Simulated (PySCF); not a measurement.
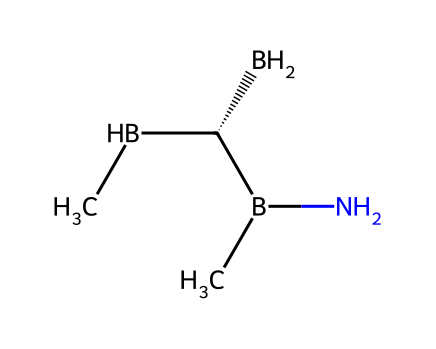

(Drawn from a calculation with PySCF.)

2D structure.

Question: Write the SMILES.

Answer: B[C@@H](BC)B(C)N

Question: Give the formula, hydrogens included.

Answer: C3H12B3N.

Question: An optimisation with GFN2-xTB gave a structure of which point group?

Answer: C1.

The TDDFT CAM-B3LYP/def2-SVPD run behind this (19 atoms in its input) took 53 s (wall time) on one thread of Arm Neoverse V2, with a peak memory of 1 GiB. The host was shared with other jobs.
